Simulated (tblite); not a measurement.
**CH5BFO− (SMILES C[BH-](O)F): GFN2-xTB**

What is the energy change on altering one bond length of CH5BFO− at GFN2-xTB? 

The calculation is run with tblite 0.8.0.

9 further runs of the same task are left out: 9 set aside as unsound or not needed.

## Step 1: The molecule

The species is CH5BFO− (9 atoms), meant as a singlet with charge -1. SMILES: `C[BH-](O)F`. Geometry: optimised at GFN2-xTB. This is one conformer, not always the lowest.

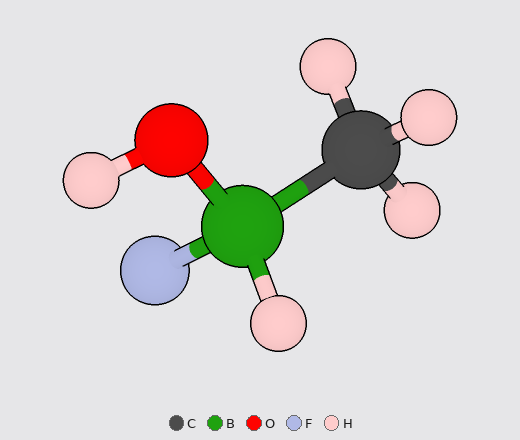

Viewed from a chosen angle; carbon dark grey, boron green, oxygen red, fluorine light blue, hydrogen pink.

## Step 2: The harmonic vibrations at GFN2-xTB

Contents of input.xyz:

```xyz
9

C     -0.514558     0.758785    -0.631055
B      0.277423    -0.485569     0.086936
O      0.823911    -0.054301     1.395203
F     -0.658804    -1.583566     0.330447
H     -0.964716     0.450572    -1.576783
H     -1.312247     1.144635     0.003755
H      0.165768     1.584358    -0.842002
H      1.162492    -0.957782    -0.642625
H      1.020732    -0.857122     1.876124
```

Contents of calc.py:

```python
import json
import numpy as np
from tblite.interface import Calculator
from tblite.interface import symbols_to_numbers
from ase.data import atomic_masses

symbols = list(map(str, np.loadtxt("input.xyz", skiprows=2, usecols=0, dtype=str, ndmin=1)))
numbers = np.array(symbols_to_numbers(symbols))
positions = np.loadtxt("input.xyz", skiprows=2, usecols=(1, 2, 3), ndmin=2) / 0.529177210903

xtb = Calculator("GFN2-xTB", numbers, positions, charge=-1, uhf=0)
xtb.set("verbosity", 0)
xtb.set("accuracy", 0.01)
res = xtb.singlepoint()
h = 0.005  # bohr
n = positions.size
H, D = np.zeros((n, n)), np.zeros((n, 3))
for a in range(n):
    g, d = [], []
    for sign in (1, -1):
        x = positions.ravel().copy()
        x[a] += sign * h
        xtb.update(x.reshape(-1, 3))
        y = xtb.singlepoint()
        g.append(y.get('gradient').ravel())
        d.append(y.get('dipole'))
    H[a], D[a] = (g[0] - g[1]) / (2 * h), (d[0] - d[1]) / (2 * h)
mass = np.repeat(atomic_masses[numbers], 3)
H = (H + H.T) / 2 / np.sqrt(np.outer(mass, mass))
# project out translations and rotations
com = positions - atomic_masses[numbers] @ positions / atomic_masses[numbers].sum()
T = [np.tile(v, len(numbers)) for v in np.eye(3)] + [np.cross(com, v).ravel() for v in np.eye(3)]
U, sv, _ = np.linalg.svd((np.array(T) * np.sqrt(mass)).T)
Q = U[:, (sv > 1e-3 * sv.max()).sum():]
w, V = np.linalg.eigh(Q.T @ H @ Q)
freq = np.sign(w) * np.sqrt(np.abs(w)) * 5140.487
inten = (((Q @ V).T / np.sqrt(mass)) @ D) ** 2
inten = inten.sum(axis=1) * 974.88
print(f"E = {res.get('energy'):.8f} Eh, max gradient {np.abs(res.get('gradient')).max():.2e} Eh/bohr")
print("mode   frequency/cm^-1   IR/(km/mol)")
for i, (v, s) in enumerate(zip(freq, inten), 1):
    print(f"{i:4d} {v:14.2f} {s:14.3f}")
zpe = freq[freq > 0].sum() / 2 / 219474.63
print(f"imaginary modes: {(freq < -10).sum()}, zero-point energy {zpe:.6f} Eh = {zpe * 627.5095:.4f} kcal/mol")
out = {k: np.asarray(res.get(k)).tolist() for k in ("energy", "gradient", "charges", "dipole", "orbital-energies", "orbital-occupations")}
out.update(symbols=symbols, positions=(positions * 0.529177210903).tolist(), frequencies=freq.tolist(), intensities=inten.tolist(), zpe=zpe)
json.dump(out, open("results.json", "w"))
```

Run with:

```sh
$ python calc.py
```

Standard output:

```text
E = -15.00025010 Eh, max gradient 2.08e-05 Eh/bohr
mode   frequency/cm^-1   IR/(km/mol)
   1         120.09          0.319
   2         223.72        111.238
   3         281.42          6.232
   4         350.65         12.803
   5         448.65         10.198
   6         673.54         65.081
   7         724.65         52.931
   8         838.53         68.065
   9         903.98        114.460
  10         909.47        110.609
  11        1031.62        119.893
  12        1096.04        288.042
  13        1160.94        299.376
  14        1361.51          1.766
  15        1534.82          5.499
  16        1538.05          3.710
  17        2008.37        605.404
  18        2963.18        178.810
  19        2978.82        169.904
  20        2992.31         63.951
  21        3658.29         12.955
imaginary modes: 0, zero-point energy 0.063330 Eh = 39.7402 kcal/mol
```

It took 0.33 s on 1 thread of Intel Xeon at 2.70GHz, shared host.

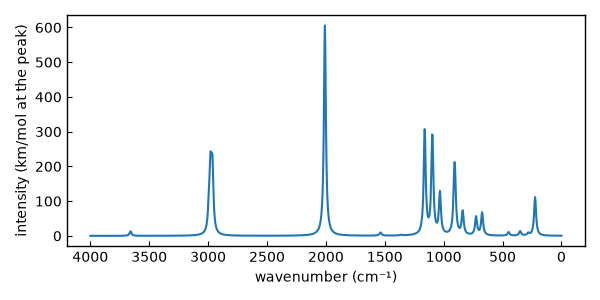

Harmonic infrared spectrum, unscaled, lines broadened by 10 cm⁻¹.

## Step 3: The distorted shape: energy and gradient at GFN2-xTB

Contents of job.py:

```python
import json
import numpy as np
from ase import Atoms
from ase.units import Bohr
from tblite.ase import TBLite
from ase.units import kJ, mol as mol_
from ase.units import Debye

system = Atoms(["C", "B", "O", "F", "H", "H", "H", "H", "H"], positions=Bohr * np.array([
    [-0.706693, 1.746179, -1.260689],
    [0.789856, -0.604886, 0.096663],
    [1.813653, 0.208924, 2.573017],
    [-1.246520, -2.995632, 0.617959],
    [-1.562607, 1.160647, -3.043891],
    [-2.209819, 2.480470, -0.058672],
    [0.580361, 3.303691, -1.665941],
    [2.466100, -1.495287, -1.277508],
    [2.200990, -1.308923, 3.475002],
]))
start = system.get_positions()

system.calc = TBLite(
    method="GFN2-xTB",
    charge=-1,
    accuracy=0.1,
    spin_polarization=1.0,
    verbosity=0,
)
print(f"E: {system.get_potential_energy() / (kJ / mol_):.6f} kJ/mol")
print(f"Dipole: {np.linalg.norm(system.get_dipole_moment()) / Debye:.4f} D")
for a, q in zip(system, system.get_charges()):
    print(f"{a.symbol}{a.index + 1} {q:+.4f}")
print("Forces (eV/angstrom):")
for a, F in zip(system, system.get_forces()):
    print(f"{a.symbol:<2} {F[0]:11.6f} {F[1]:11.6f} {F[2]:11.6f}")
json.dump(dict(energy=system.get_potential_energy(), forces=system.get_forces().tolist(), dipole=system.get_dipole_moment().tolist(), charges=system.get_charges().tolist(),
               symbols=system.get_chemical_symbols(), start=start.tolist(), final=system.positions.tolist()), open("results.json", "w"))
```

Run with:

```sh
$ python job.py
```

Standard output:

```text
E: -39359.563802 kJ/mol
Dipole: 2.4440 D
C1 -0.1626
B2 +0.4033
O3 -0.6001
F4 -0.5651
H5 -0.0284
H6 -0.0153
H7 -0.0304
H8 -0.2403
H9 +0.2391
Forces (eV/angstrom):
C    -0.144396   -0.314703    0.096776
B    -0.297753   -0.421140    0.343851
O    -0.391378   -0.409186   -0.404494
F     1.142381    1.304393   -0.269767
H     0.008112    0.020066    0.019920
H     0.021806   -0.003432   -0.021682
H     0.038297   -0.067631    0.036924
H    -0.397380   -0.145120    0.225321
H     0.020311    0.036753   -0.026849
```

Wall time 0.2 s (1 thread of Intel Xeon at 2.70GHz, shared host).

## Step 4: What came out

Level: GFN2-xTB.

| quantity | value |
| --- | --- |
| first shape: total energy | -15.00025 Eh |
| first shape: HOMO energy | -4.36 eV |
| first shape: LUMO energy | 8.67 eV |
| first shape: HOMO–LUMO gap | 13.03 eV |
| first shape: largest force on an atom | 0.001 eV/Å |
| first shape: lowest harmonic wavenumber | 120 cm⁻¹ |
| first shape: highest harmonic wavenumber | 3658 cm⁻¹ |
| first shape: zero-point energy | 166.3 kJ/mol |
| distorted shape: total energy | -14.99127 Eh |
| distorted shape: largest force on an atom | 1.755 eV/Å |
| energy change with the B2–F4 bond stretched from 1.463 to 1.685 Å | 0.244 eV |

**Reading.** With the B2–F4 bond stretched from 1.463 to 1.685 Å the energy rises by 0.24 eV (5.6 kcal/mol). All 21 modes (first shape) are real, so the shape is a minimum at this level. Mulliken charges (first shape) run from -0.62 on O3 to +0.42 on B2. Mulliken charges (distorted shape) run from -0.60 on O3 to +0.40 on B2.
